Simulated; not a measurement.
# BClH2O···H2: what the fields show

```xyz
7

B     0.3386    0.8487   -0.9469
H    -0.2737   -1.0562    3.6837
Cl    1.7662   -0.0514   -1.5309
H    -0.7394    0.4290   -1.1862
O     0.4742    1.9843   -0.2427
H     1.3902    2.2606   -0.0896
H    -0.6961   -0.4509    3.6110
```

All numbers below come from an electronic-structure code, RKS B3LYP/def2-mTZVP.

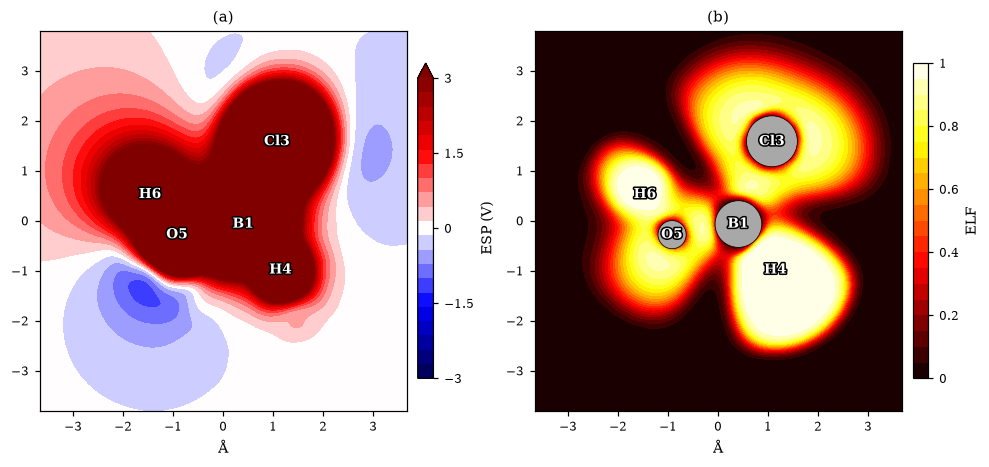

Figure 1. (a) electrostatic potential; (b) electron localisation function on the plane of atoms B1, O5 and H6. Grey discs cover the atomic cores in the ELF map.

> Interpret the plot.

- Atoms in the plane: B, Cl, H and O.
- B–O (1.34 Å): the ELF peaks at about 0.90 between the atoms, as expected for a polar covalent bond.
- B–Cl (1.79 Å): the ELF peaks at about 0.90 between the atoms (a polar covalent bond).
- O–H (0.97 Å): the ELF climbs to about 1 towards the hydrogen, as it does in any bond to H: an ordinary covalent bond to hydrogen.
- B–H (1.18 Å): the ELF climbs to about 1 towards the hydrogen (a covalent bond by its length).
- The ELF also peaks beside O5 and Cl3, away from the bonds: lone-pair regions.
- Outside the dense part of the complex the potential is most negative (−1.2 V) near O5.

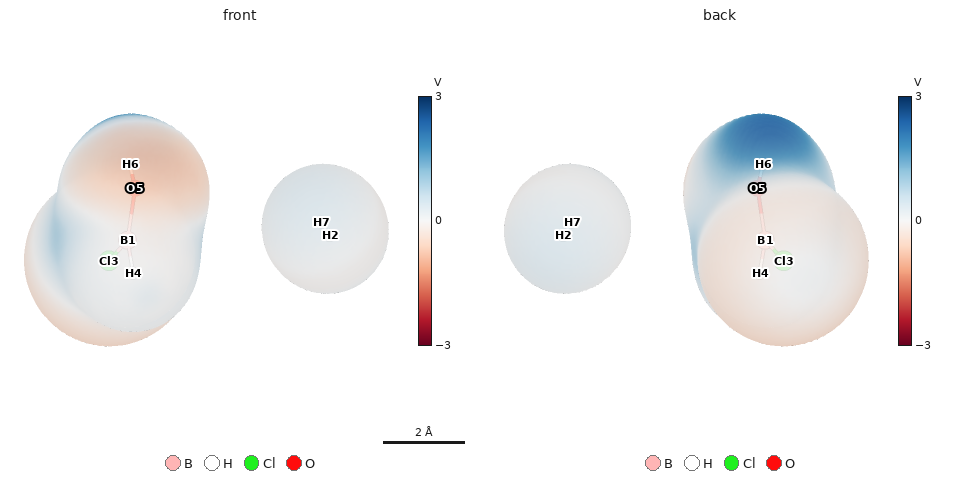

Figure 2. The electrostatic potential painted on the density surface at 0.001 e/bohr³, seen from the front and from behind; the colour scale runs from red (negative) to blue (positive).

> Where is the surface potential most negative and most positive?

The most negative region (about −0.8 V, or −18 kcal/mol for a unit charge) lies over O5, the most positive (about +2.3 V, or +53 kcal/mol for a unit charge) over H6.

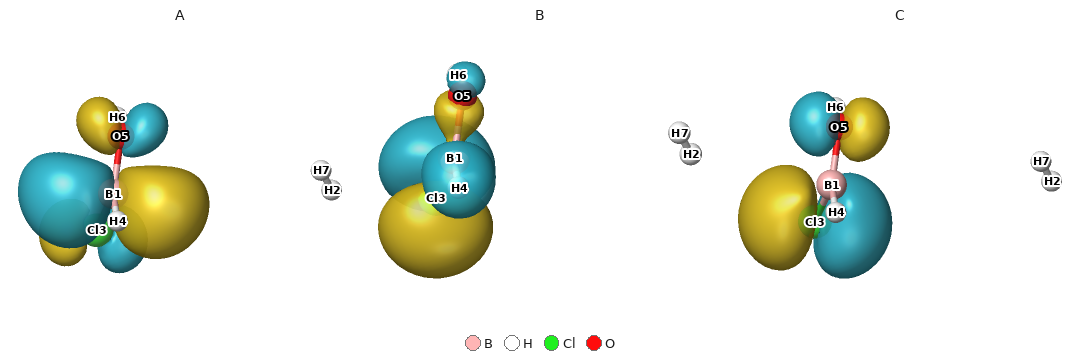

Figure 3. Three frontier orbitals at ±0.1 Å⁻³ᐟ² (yellow and cyan are the two phases), in no order.

> Order the three orbitals by energy and name them.

C is the HOMO−1 (−9.21 eV). By Hirshfeld shares it lies mainly on Cl3 (about 75 %) and O5 (about 15 %); largely a lone pair of Cl3. B is the HOMO (−8.87 eV). Its weight (Hirshfeld) is mainly on Cl3 (about 80 %) and B1 (about 10 %); largely a lone pair of Cl3. A is the LUMO (−0.63 eV). By Hirshfeld shares it lies mainly on B1 (about 60 %), Cl3 (about 15 %), O5 (about 15 %) and H4 (about 10 %).

> What is the HOMO–LUMO gap?

8.24 eV between the orbital energies.

Timing: the B3LYP/def2-mTZVP relaxation behind this (7 atoms in its input) took 42 s on one thread of Arm Neoverse V2, with a peak memory of 0.13 GiB. Command: `dft run input.yaml --threads 1 --pin off --max-ram 2048MiB --backend cpu --events-out ev --progress --plain --runs-dir out`. The host was shared, and the program was a development build.
